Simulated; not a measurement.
**Ligand exchange: C3H7I + AlH(CH3)(SH) → C3H8S + AlH(CH3)I**

Species: C3H7I (2-iodopropane) `CC(C)I`, singlet; AlH(CH3)(SH), singlet; C3H8S (2-propanethiol) `CC(C)S`, singlet; AlH(CH3)I, singlet. The partners trade I for SH: C–I and Al–SH bonds give way to C–SH and Al–I.

Shapes, held fixed at every level: PBE0-D4/def2-TZVP. Flexible molecules stand in one conformer, not always the lowest. Programs: an electronic-structure code. Electronic energies: no zero-point or thermal term.

```tsv
level	kind	ΔE (kJ/mol)	less CCSD(T)/def2-TZVPP
r2SCAN-D4/def2-TZVPP	meta-GGA	-27.2	-1.3
BHLYP-D4/def2-TZVPP	global hybrid	-32.0	-6.1
PBE0-D4/def2-TZVPP	global hybrid	-31.0	-5.1
wB97M-V/def2-TZVPP	range-separated hybrid	-31.3	-5.4
MP2/def2-SVP	perturbation theory	-38.1	-12.2
MP2/def2-TZVPP	perturbation theory	-27.1	-1.2
CCSD/def2-SVP	coupled cluster or CI	-38.7	-12.8
CCSD(T)/def2-TZVPP	coupled cluster or CI	-25.9	0.0
```

The highest level, CCSD(T)/def2-TZVPP, gives ΔE = -25.9 kJ/mol; the levels span -38.7 to -25.9. The column of differences is taken from that level and isn't an error. No measured value is set beside it here. For atoms past krypton def2 sets carry core potentials with scalar relativity. Outer-core shells of I are correlated in most correlated rows, in sets that cover them unevenly.

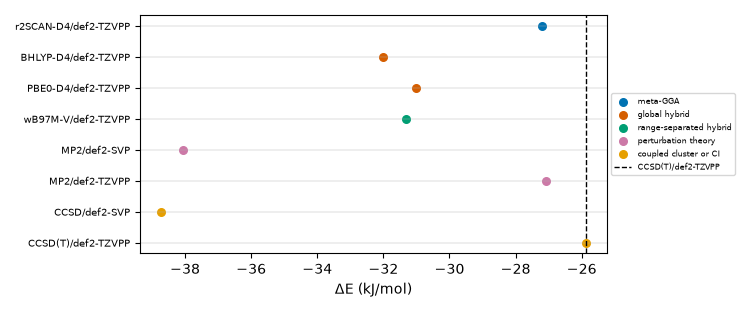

The values of the table, level by level.

Run times: 27 timed runs behind this (inputs of 7 to 12 atoms) needed 1.8 s to 2.6 min of wall time each (median 4 s), on 2 to 4 threads of Arm Neoverse V2 (where recorded). Some hosts were shared, so the times are rough. The program was a development build.
